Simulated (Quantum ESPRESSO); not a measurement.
# The band structure of InSe

A single layer of InSe with a hexagonal cell, 5.4 Å from its lowest to its highest nuclei, a = 4.088 Å in the plane. These bands were computed with PBE in Quantum ESPRESSO (a plane-wave cutoff of 1415 eV). Dots are the computed points. Zero is the top of the valence band.

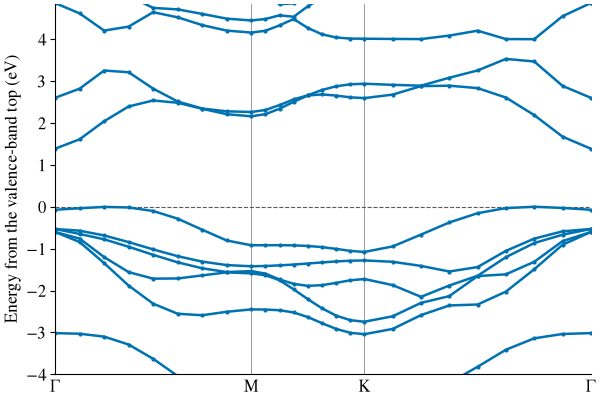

On the lines shown, the highest filled state is between Γ and K (about 25 % of the way from Γ), the lowest empty one at Γ. The gap between them is 1.39 eV and indirect; the smallest vertical gap is 1.46 eV, at Γ. Another maximum, between Γ and M (about 25 % of the way from Γ), lies only 4 meV lower. Gaps from PBE tend to fall short of measured ones, often by a third or more. Spin–orbit coupling is left out.

| point | highest filled (eV) | lowest empty (eV) | difference (eV) |
| --- | --- | --- | --- |
| Γ | −0.07 | 1.39 | 1.46 |
| M | −0.92 | 2.16 | 3.08 |
| K | −1.08 | 2.59 | 3.67 |

Wall times in the study that this comes from, which may hold more runs than are used here (Quantum ESPRESSO's pw.x, PBE, InSe, 4 atoms, cutoff 104 Ry), all on 8 MPI ranks of Arm Neoverse V2, shared host:

| run | k-mesh | wall time |
| --- | --- | --- |
| SCF | 9×9×1 | 1.8 min |
| bands at fixed density | – | 47 s |

Each time is that of one step. Some steps read the files of earlier runs, which need not all be listed here.

[This study's Quantum ESPRESSO runs used version 7.5.]
